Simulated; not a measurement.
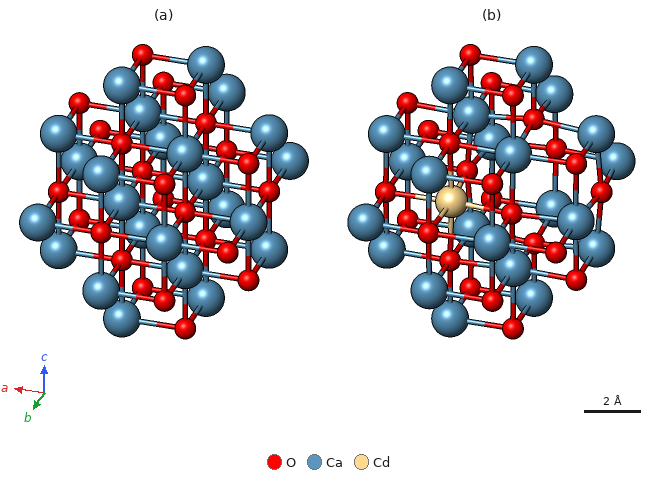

Left: perfect CaO. Right: the same region with a pair of point defects, after relaxing the atoms in a supercell of 64 sites. Style: ball-and-stick. Shown: the atoms within 5.5 Å of one point, from a free direction.

The calculation used DFT, PBEsol, PAW, plane waves. (plane-wave cutoff 420 eV; k-point mesh 1 × 1 × 1; mesh shifted by (0.25, 0.25, 0.25); no spin polarisation) Fermi-Dirac smearing of 0.01 eV. The axes drawn are those of the host's conventional cell.

**Which defect is it?**

A calcium atom is replaced by cadmium and a calcium atom is taken out (a vacancy), the two sites 3.4 Å apart.

The charge state of the cell is 0.

**How does the lattice respond?**

In the host the Ca atom has 6 O at 2.38 Å; the Cd atom ends with 6 O at 2.34 to 2.46 Å. Around the empty Ca site the host had 6 O at 2.38 Å; after relaxation the nearest atoms are 6 O at 2.52 to 2.55 Å. Of the host's atoms, an oxygen atom moves furthest from its site, by 0.16 Å. The Cd atom itself moves 0.06 Å from where it was put.

Cost: the PBEsol relaxation behind this (63 atoms in its input) needed 58 s of wall time on 7 threads of Arm Neoverse V2. The command was `dft run in.yaml --threads 7 --pin off --max-ram 13300MiB --runs-dir r --events-out ev --progress --plain`. The machine was shared with other jobs. The program was a development build.
